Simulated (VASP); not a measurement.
# LaSb2Au with PBEsol: from relaxation to properties, part 2 of 4

Aim: relax LaSb2Au, then compute properties on the relaxed cell. Left out of this account: 1 further run (relaxation: it shows nothing beyond the runs told). The start is a cell from a database of measured crystal structures.

VASP 6.6.1; PBEsol; plane waves and PAW (La, Sb, Au).

Still holding for the runs below: The k-mesh is coarse for a metal.

So far. Step 2 (Full relaxation (PBEsol)): It ends with a largest force of 0.003 eV/Å and a pressure of 0.05 GPa. The volume lies -1.7 % from that of the database's start, which holds the thermal and zero-point expansion of its experiment. The relaxed cell has a = 4.454, c = 10.175 Å (conventional setting).

### 3. Second relaxation

The basis stayed that of the start cell while the cell moved. A rerun from the cell reached resets it; the error of the finite cutoff stays.

INCAR

```
SYSTEM = LaSb2Au
PREC = Accurate
ENCUT = 400
EDIFF = 1E-06
NELM = 100
ISMEAR = 0
SIGMA = 0.05
LREAL = .FALSE.
ALGO = Normal
GGA = PS
NBANDS = 40
LASPH = .TRUE.
LORBIT = 11
LWAVE = .FALSE.
LCHARG = .FALSE.
KPAR = 4
IBRION = 2
NSW = 60
ISIF = 3
EDIFFG = -0.01
```

POSCAR

```
LaSb2Au
1.0
    4.4537412812      0.0000000000      0.0000000000
    0.0000000000      4.4537412812      0.0000000000
    0.0000000000      0.0000000000     10.1748221514
La Sb Au
2 4 2
Direct
    0.5000000000      0.0000000000      0.7484327217
    0.0000000000      0.5000000000      0.2515672783
    0.5000000000      0.0000000000      0.1745465021
    0.0000000000      0.5000000000      0.8254534979
    0.0000000000      0.0000000000      0.5000000000
    0.5000000000      0.5000000000      0.5000000000
    0.0000000000      0.0000000000      0.0000000000
    0.5000000000      0.5000000000      0.0000000000
```

KPOINTS

```
Automatic mesh
0
Gamma
5 5 3
0 0 0
```

Potentials, in the order of the species: La, Sb and Au (PBE family, release 64).

Launch:

```
$ mpirun -np 4 vasp_std
```

Log:

```text
[banner, memory and clock lines left out]
running    4 mpi-ranks, on    1 nodes
 distrk:  each k-point on    1 cores,    4 groups
 distr:  one band on    1 cores,    1 groups

 POSCAR found type information on POSCAR LaSbAu
 POSCAR found :  3 types and       8 ions
 [... a notice as in an earlier step ...]

 LDA part: xc-table for (Slater+PW92), standard interpolation
 POSCAR, INCAR and KPOINTS ok, starting setup
 FFT: planning ... GRIDC
 FFT: planning ... GRID_SOFT
 FFT: planning ... GRID
 WAVECAR not read
 entering main loop
       N       E                     dE             d eps       ncg     rms          rms(c)
DAV:   1     0.554241840731E+03    0.55424E+03   -0.19783E+04   960   0.156E+03
DAV:   2     0.876012900727E+02   -0.46664E+03   -0.43232E+03  1144   0.329E+02
DAV:   3    -0.217894040972E+02   -0.10939E+03   -0.10414E+03  1368   0.163E+02
DAV:   4    -0.433897791133E+02   -0.21600E+02   -0.20083E+02  1848   0.648E+01
DAV:   5    -0.458913533872E+02   -0.25016E+01   -0.23174E+01  1720   0.216E+01    0.132E+01
DAV:   6    -0.434521296362E+02    0.24392E+01   -0.45131E+01  1720   0.420E+01    0.121E+01
DAV:   7    -0.433277046060E+02    0.12443E+00   -0.62508E+00  1560   0.189E+01    0.662E+00
DAV:   8    -0.432285037877E+02    0.99201E-01   -0.17462E+00  1568   0.760E+00    0.178E+00
DAV:   9    -0.432100208933E+02    0.18483E-01   -0.22290E-01  1592   0.349E+00    0.595E-01
DAV:  10    -0.432085517855E+02    0.14691E-02   -0.25181E-02  1648   0.970E-01    0.283E-01
DAV:  11    -0.432084380707E+02    0.11371E-03   -0.53142E-03  1840   0.482E-01    0.873E-02
DAV:  12    -0.432085054158E+02   -0.67345E-04   -0.55945E-04  1688   0.101E-01    0.561E-02
DAV:  13    -0.432085653556E+02   -0.59940E-04   -0.29505E-04  1840   0.806E-02    0.250E-02
DAV:  14    -0.432085819014E+02   -0.16546E-04   -0.77900E-05  1904   0.387E-02    0.153E-02
DAV:  15    -0.432085908910E+02   -0.89896E-05   -0.50617E-05  1744   0.274E-02    0.425E-03
DAV:  16    -0.432085908928E+02   -0.17299E-08   -0.62848E-06  1584   0.154E-02
   1 F= -.43208591E+02 E0= -.43207355E+02  d E =-.432086E+02
 curvature:   0.00 expect dE= 0.000E+00 dE for cont linesearch  0.000E+00
 trial: gam= 0.00000 g(F)=  0.197E-05 g(S)=  0.889E-04 ort = 0.000E+00 (trialstep = 0.100E+01)
 search vector abs. value=  0.909E-04
 bond charge predicted
       N       E                     dE             d eps       ncg     rms          rms(c)
DAV:   1    -0.432092428225E+02   -0.65193E-03   -0.16020E-02  1352   0.869E-01    0.157E-01
DAV:   2    -0.432086715828E+02    0.57124E-03   -0.20393E-03  1528   0.369E-01    0.627E-02
DAV:   3    -0.432086218191E+02    0.49764E-04   -0.25875E-04  1568   0.106E-01    0.457E-02
DAV:   4    -0.432086055385E+02    0.16281E-04   -0.62638E-05  1696   0.505E-02    0.108E-02
DAV:   5    -0.432086016324E+02    0.39061E-05   -0.20122E-05  1432   0.299E-02    0.113E-02
DAV:   6    -0.432086007508E+02    0.88156E-06   -0.41272E-06  1160   0.173E-02
   2 F= -.43208601E+02 E0= -.43207358E+02  d E =-.985801E-05
 trial-energy change:   -0.000010  1 .order   -0.000019   -0.000091    0.000052
 step:   0.5362(harm=  0.6355)  dis= 0.00010  next Energy=   -43.208614 (dE=-0.229E-04)
 reached required accuracy - stopping structural energy minimisation
```

Run time: 28 s. Hardware: 4 MPI ranks of Intel Xeon 6975P-C (Granite Rapids), shared host; peak memory 1.2 GiB.

Parts of OUTCAR (step 3):

```text
  LATTYP: Found a simple tetragonal cell.
 ALAT       =     4.4537412812
 C/A-ratio  =     2.2845561763

 Found     12 irreducible k-points:

   ENCUT  =  400.0 eV  29.40 Ry    5.42 a.u.   7.26  7.26 16.59*2*pi/ulx,y,z

   NELECT =      64.0000    total number of electrons

 E-fermi :   8.6929

 k-point     1 :       0.0000    0.0000    0.0000
  band No.  band energies     occupation
    ...
     27       7.1024      2.00000
     28       7.1024      2.00000
     29       7.3515      2.00000
     30       8.3915      2.00000
     31       8.6979      0.88748
     32       9.2244      0.00000
     33       9.2244      0.00000
     34      10.2073      0.00000
     35      10.5897      0.00000
     36      10.6707      0.00000
    ...

 k-point     2 :       0.2000    0.0000    0.0000
  band No.  band energies     occupation
    ...
     27       6.7523      2.00000
     28       7.0471      2.00000
     29       7.4080      2.00000
     30       8.4676      2.00000
     31       8.5406      1.99998
     32       8.8066      0.00130
     33       9.5711      0.00000
     34       9.9348      0.00000
     35      10.0527      0.00000
     36      10.1988      0.00000
    ...

  Total       -0.0430138     -0.0430138     -0.0477689      0.0000000      0.0000000      0.0000000
  in kB       -0.3410479     -0.3410479     -0.3787497      0.0000000      0.0000000      0.0000000
  external PRESSURE =      -0.3536152 kB  Pullay stress =       0.0000000 kB

  energy-cutoff  :      400.00
  volume of cell :      202.07
      direct lattice vectors                 reciprocal lattice vectors
     4.455931630  0.000000000 -0.000000000     0.224419960  0.000000000 -0.000000000
     0.000000000  4.455931630  0.000000000     0.000000000  0.224419960  0.000000000
     0.000000000  0.000000000 10.177149820     0.000000000  0.000000000  0.098259338

 POSITION                                       TOTAL-FORCE (eV/Angst)
 -----------------------------------------------------------------------------------
      2.22797      0.00000      7.61673         0.000000      0.000000      0.001808
      4.45593      2.22797      2.56042        -0.000000     -0.000000     -0.001808
      2.22797      4.45593      1.77627        -0.000000     -0.000000     -0.007813
      4.45593      2.22797      8.40088         0.000000      0.000000      0.007813
      4.45593      0.00000      5.08857        -0.000000     -0.000000      0.000000
      2.22797      2.22797      5.08857        -0.000000      0.000000      0.000000
      4.45593      0.00000     -0.00000        -0.000000      0.000000      0.000000
      2.22797      2.22797     -0.00000         0.000000     -0.000000      0.000000
 -----------------------------------------------------------------------------------
    total drift:                                0.000000      0.000000      0.000000

  FREE ENERGIE OF THE ION-ELECTRON SYSTEM (eV)
  ---------------------------------------------------
  free  energy   TOTEN  =       -43.2086007508 eV

  energy  without entropy=      -43.2061159490  energy(sigma->0) =      -43.20735835

 total charge
# of ion       s       p       d       f       tot
--------------------------------------------------
    1        2.023   5.622   0.767   0.151   8.563
    2        2.023   5.622   0.767   0.151   8.563
    3        1.145   1.274   0.042   0.000   2.461
    4        1.145   1.274   0.042   0.000   2.461
    5        1.182   1.215   0.030   0.000   2.426
    6        1.182   1.215   0.030   0.000   2.426
    7        0.592   0.378   8.730   0.000   9.700
    8        0.592   0.378   8.730   0.000   9.700
--------------------------------------------------
tot          9.885  16.977  19.137   0.302  46.301

[... 6 parts as in an earlier step ...]

[... 6 further parts left out ...]
```

Little changed from the start: no atom moved by 0.005 Å and no cell edge by 0.1 %.

Numbers from this step:

- Fermi energy: 8.693 eV
- pressure: -0.03536 GPa
- SCF cycles over all ionic steps: 22

It ends with a largest force of 0.008 eV/Å and a pressure of -0.04 GPa. The volume moved by only 0.12 %, so the volume is settled.

### 4. Density, ELF and potential (PBEsol)

The relaxed cell gets a fresh self-consistent run, on a basis set for its own volume, to fix the density and to check the remaining stress.

Edit INCAR of step 3 so:

```diff
@@ -14,7 +14,5 @@
 LWAVE = .FALSE.
-LCHARG = .FALSE.
-KPAR = 4
-IBRION = 2
-NSW = 60
-ISIF = 3
-EDIFFG = -0.01
+LCHARG = .TRUE.
+ISIF = 2
+LELF = .TRUE.
+LVHAR = .TRUE.
```

POSCAR

```
LaSb2Au
1.0
    4.4559316300      0.0000000000      0.0000000000
    0.0000000000      4.4559316300      0.0000000000
    0.0000000000      0.0000000000     10.1771498196
La Sb Au
2 4 2
Direct
    0.5000000000      0.0000000000      0.7484144766
    0.0000000000      0.5000000000      0.2515855234
    0.5000000000      0.0000000000      0.1745352280
    0.0000000000      0.5000000000      0.8254647720
    0.0000000000      0.0000000000      0.5000000000
    0.5000000000      0.5000000000      0.5000000000
    0.0000000000      0.0000000000      0.0000000000
    0.5000000000      0.5000000000      0.0000000000
```

KPOINTS is that of step 3.

Launch:

```
$ mpirun -np 4 vasp_std
```

Log:

```text
[banner, memory and clock lines left out]
running    4 mpi-ranks, on    1 nodes
 distrk:  each k-point on    4 cores,    1 groups
 distr:  one band on    1 cores,    4 groups

 POSCAR found type information on POSCAR LaSbAu
 POSCAR found :  3 types and       8 ions
 [... a notice as in an earlier step ...]

 LDA part: xc-table for (Slater+PW92), standard interpolation
 POSCAR, INCAR and KPOINTS ok, starting setup
 FFT: planning ... GRIDC
 FFT: planning ... GRID_SOFT
 FFT: planning ... GRID
 WAVECAR not read
 entering main loop
       N       E                     dE             d eps       ncg     rms          rms(c)
DAV:   1     0.551136570348E+03    0.55114E+03   -0.19713E+04   960   0.157E+03
DAV:   2     0.891929294167E+02   -0.46194E+03   -0.42877E+03  1160   0.331E+02
DAV:   3    -0.233242486438E+02   -0.11252E+03   -0.10701E+03  1448   0.164E+02
DAV:   4    -0.436576328913E+02   -0.20333E+02   -0.19008E+02  1800   0.639E+01
DAV:   5    -0.459066019992E+02   -0.22490E+01   -0.21050E+01  1728   0.214E+01    0.131E+01
DAV:   6    -0.434467147027E+02    0.24599E+01   -0.44934E+01  1720   0.417E+01    0.120E+01
DAV:   7    -0.433252313586E+02    0.12148E+00   -0.61438E+00  1576   0.188E+01    0.661E+00
DAV:   8    -0.432293245095E+02    0.95907E-01   -0.17362E+00  1576   0.755E+00    0.178E+00
DAV:   9    -0.432098475170E+02    0.19477E-01   -0.22312E-01  1616   0.344E+00    0.583E-01
DAV:  10    -0.432085758699E+02    0.12716E-02   -0.25094E-02  1640   0.936E-01    0.279E-01
DAV:  11    -0.432084926146E+02    0.83255E-04   -0.50734E-03  1848   0.466E-01    0.942E-02
DAV:  12    -0.432085601725E+02   -0.67558E-04   -0.53723E-04  1640   0.980E-02    0.586E-02
DAV:  13    -0.432086279111E+02   -0.67739E-04   -0.38038E-04  1824   0.931E-02    0.233E-02
DAV:  14    -0.432086421469E+02   -0.14236E-04   -0.65176E-05  1904   0.343E-02    0.168E-02
DAV:  15    -0.432086519592E+02   -0.98123E-05   -0.60285E-05  1704   0.319E-02    0.407E-03
DAV:  16    -0.432086521904E+02   -0.23120E-06   -0.75219E-06  1520   0.170E-02
   1 F= -.43208652E+02 E0= -.43207409E+02  d E =-.248562E-02
```

Elapsed: 17 s, on 4 MPI ranks; peak memory 0.67 GiB.

OUTCAR, selected parts (step 4):

```text
  LATTYP: Found a simple tetragonal cell.
 ALAT       =     4.4559316300
 C/A-ratio  =     2.2839555596

 Found     12 irreducible k-points:

   ENCUT  =  400.0 eV  29.40 Ry    5.42 a.u.   7.27  7.27 16.60*2*pi/ulx,y,z

   NELECT =      64.0000    total number of electrons

 E-fermi :   8.6930

 k-point     1 :       0.0000    0.0000    0.0000
  band No.  band energies     occupation
    ...
     27       7.1024      2.00000
     28       7.1024      2.00000
     29       7.3515      2.00000
     30       8.3915      2.00000
     31       8.6982      0.88314
     32       9.2244      0.00000
     33       9.2244      0.00000
     34      10.2075      0.00000
     35      10.5898      0.00000
     36      10.6708      0.00000
    ...

 k-point     2 :       0.2000    0.0000    0.0000
  band No.  band energies     occupation
    ...
     27       6.7523      2.00000
     28       7.0471      2.00000
     29       7.4081      2.00000
     30       8.4676      2.00000
     31       8.5407      1.99998
     32       8.8066      0.00131
     33       9.5712      0.00000
     34       9.9348      0.00000
     35      10.0527      0.00000
     36      10.1988      0.00000
    ...

  Total       -0.0597743     -0.0597743     -0.0665642      0.0000000      0.0000000     -0.0000000
  in kB       -0.4739382     -0.4739382     -0.5277744      0.0000000      0.0000000     -0.0000000
  external PRESSURE =      -0.4918836 kB  Pullay stress =       0.0000000 kB

  energy-cutoff  :      400.00
  volume of cell :      202.07
      direct lattice vectors                 reciprocal lattice vectors
     4.455931630  0.000000000  0.000000000     0.224419960  0.000000000  0.000000000
     0.000000000  4.455931630  0.000000000     0.000000000  0.224419960  0.000000000
     0.000000000  0.000000000 10.177149820     0.000000000  0.000000000  0.098259338

 POSITION                                       TOTAL-FORCE (eV/Angst)
 -----------------------------------------------------------------------------------
      2.22797      0.00000      7.61673        -0.000000     -0.000000      0.000995
      0.00000      2.22797      2.56042         0.000000      0.000000     -0.000995
      2.22797      0.00000      1.77627        -0.000000     -0.000000     -0.007936
      0.00000      2.22797      8.40088        -0.000000      0.000000      0.007936
      0.00000      0.00000      5.08857        -0.000000      0.000000      0.000000
      2.22797      2.22797      5.08857        -0.000000     -0.000000      0.000000
      0.00000      0.00000      0.00000        -0.000000     -0.000000      0.000000
      2.22797      2.22797      0.00000        -0.000000      0.000000      0.000000
 -----------------------------------------------------------------------------------
    total drift:                                0.000000      0.000000      0.000000

  FREE ENERGIE OF THE ION-ELECTRON SYSTEM (eV)
  ---------------------------------------------------
  free  energy   TOTEN  =       -43.2086521904 eV

  energy  without entropy=      -43.2061665729  energy(sigma->0) =      -43.20740938

 total charge
# of ion       s       p       d       f       tot
--------------------------------------------------
    1        2.023   5.622   0.767   0.151   8.563
    2        2.023   5.622   0.767   0.151   8.563
    3        1.145   1.274   0.042   0.000   2.461
    4        1.145   1.274   0.042   0.000   2.461
    5        1.182   1.215   0.030   0.000   2.427
    6        1.182   1.215   0.030   0.000   2.427
    7        0.592   0.378   8.730   0.000   9.700
    8        0.592   0.378   8.730   0.000   9.700
--------------------------------------------------
tot          9.885  16.977  19.137   0.302  46.301

[... 6 parts as in an earlier step ...]

[... 5 further parts left out ...]
```

Numbers from this step:

| Item | Value |
| --- | --- |
| SCF cycles | 16 |
| pressure | -0.04919 GPa |

Valence electrons inside each PAW sphere by angular momentum. Sphere charges, by row:

| atom | s (e) | p (e) | d (e) | f (e) | tot (e) |
| --- | --- | --- | --- | --- | --- |
| La1 | 2.023 | 5.622 | 0.767 | 0.151 | 8.563 |
| La2 | 2.023 | 5.622 | 0.767 | 0.151 | 8.563 |
| Sb3 | 1.145 | 1.274 | 0.042 | 0 | 2.461 |
| Sb4 | 1.145 | 1.274 | 0.042 | 0 | 2.461 |
| Sb5 | 1.182 | 1.215 | 0.03 | 0 | 2.427 |
| Sb6 | 1.182 | 1.215 | 0.03 | 0 | 2.427 |
| Au7 | 0.592 | 0.378 | 8.73 | 0 | 9.7 |
| Au8 | 0.592 | 0.378 | 8.73 | 0 | 9.7 |

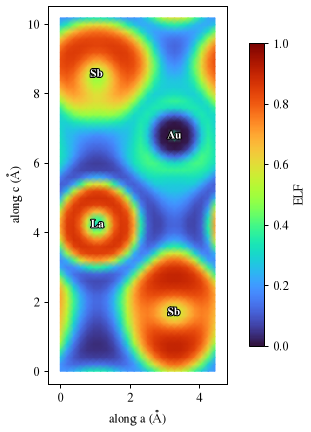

ELF in the ac plane at fractional y = 0.000, with atoms of La and Sb and Au within 0.2 Å of it. It is the smooth field of the valence electrons, not physical close to the nuclei. The map starts off the cell's origin, so that atoms lie inside it.

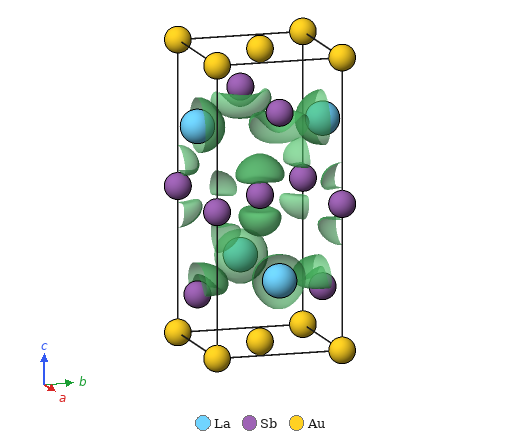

Surface of ELF = 0.82.

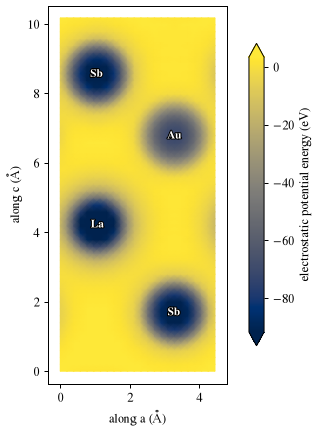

Electrostatic potential energy in the ac plane at fractional y = 0.000, with atoms of La and Sb and Au within 0.2 Å of it. With pseudopotentials it is smooth inside the atoms' cores, unlike the true potential. The map starts off the cell's origin, so that atoms lie inside it.

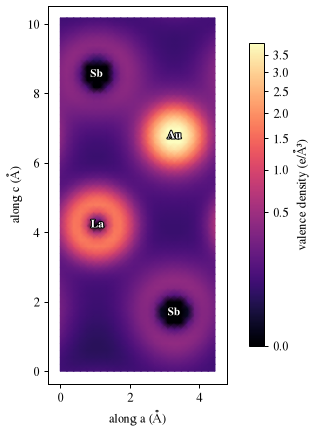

Valence density in the ac plane at fractional y = 0.000, with atoms of La and Sb and Au within 0.2 Å of it. It is the smooth field of the valence electrons, not physical close to the nuclei. The map starts off the cell's origin, so that atoms lie inside it. The colour scale is stretched toward low values.

In this run the pressure is -0.05 GPa, small enough to go on.

[end of part 2 of 4]

[Lines on the potential files, build, host, timing and source positions are cut from VASP's logs without a mark.]

[Logs are printed without paths, hosts, clocks, repeated set-up lines and the standing remarks that a program may print on its own settings, such as how far it seeks lower states.]

[Hosts, paths, dates, database ids (printed as entryN), source tags and the programs' standing remarks are cut or masked in the printed files.]

[A measured line is paired with the nearest computed mode of its activity, which favours agreement.]

[In band tables of VASP the shares of atoms and orbitals are scaled to a sum of 1 inside the atoms' spheres.]
